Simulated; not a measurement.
For Cf⁺ in [Rn] 5f10 7s1, the spin moment of the 5f shell is fixed at a series of values. All numbers are computed, not measured: scalar-relativistic Kohn-Sham, PBEsol, spin-polarised, spherical densities, finite nucleus (the in-house radial solver). Wanted, and plotted below: the energy and the exchange splitting.

The energy falls with the moment, to −2.18 eV at M = 4 μB, the largest moment run, in line with Hund's first rule (at fractional spins the functional's fractional-spin error adds to the fall). A fit E = −I M²/4 gives an exchange integral I of about 0.54 eV, and the exchange splitting grows nearly in proportion to M, to 2.18 eV (0.55 eV per μB).

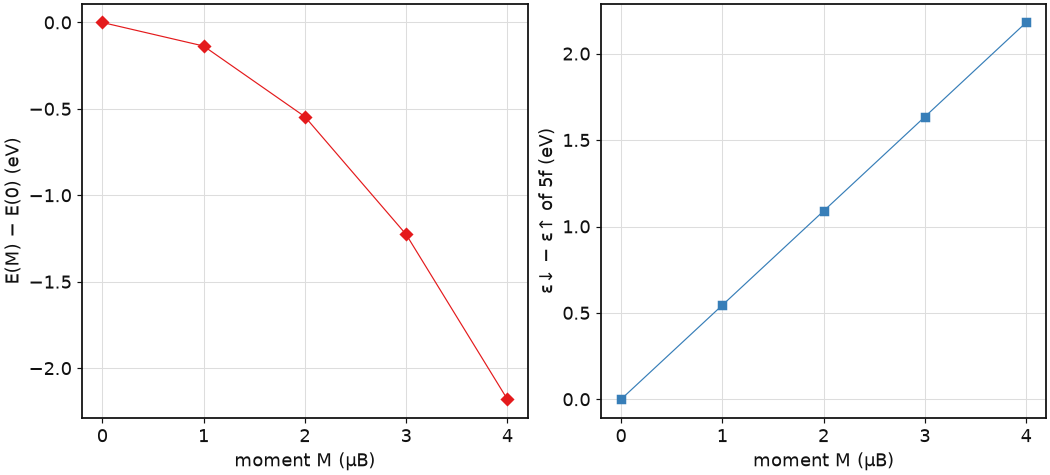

Run times: 5 timed runs behind this took 0.45 to 0.54 s of wall time each (median 0.47 s), on one thread (processor not recorded).
